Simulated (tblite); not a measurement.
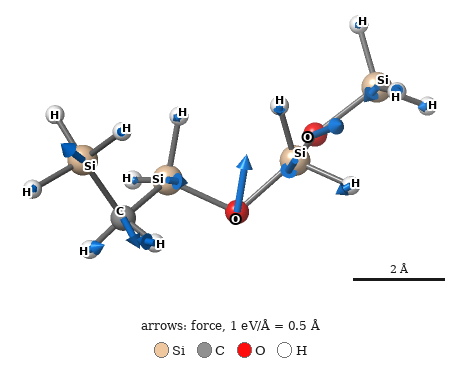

Starting geometry of CH$_{12}$O$_{2}$Si$_{4}$ with the computed forces as blue arrows. Style: ball-and-stick. Shown at a tilt.

The calculation used tblite, GFN2-xTB geometry optimisation, gas phase. 

Is this structure relaxed? If not, where do the atoms go?

Answer. It isn't relaxed: the largest force vector, on an O atom, is 3.10 eV/Å. The final displacements follow the starting forces only in part (cosine between the two patterns 0.30). Over 274 geometry steps the energy falls by 39.1 kcal/mol. An H atom moves most after the best rigid fit: 1.96 Å. Largest moves by element: H 1.96 Å, O 1.77 Å, Si 1.31 Å, C 0.75 Å. Among the contacts that change: Si–Si 2.750 → 3.148 Å, O–Si 1.729 → 1.616 Å, O–Si 1.706 → 1.613 Å, C–Si 1.846 → 1.899 Å. Among the angles between lasting bonds that change: Si–O–Si 105.4° → 153.3°, Si–O–Si 113.0° → 151.2°, H–Si–H 105.8° → 117.9°. Among other motions, groups turn about O–Si by about 170°, O–Si by about 170°, C–Si by about 90°.

The GFN2-xTB geometry optimisation behind this (19 atoms in its input) took 2.4 s of wall time on one thread of Arm Neoverse V2, with a peak memory of 0.18 GiB. The host was shared, so the time is rough.
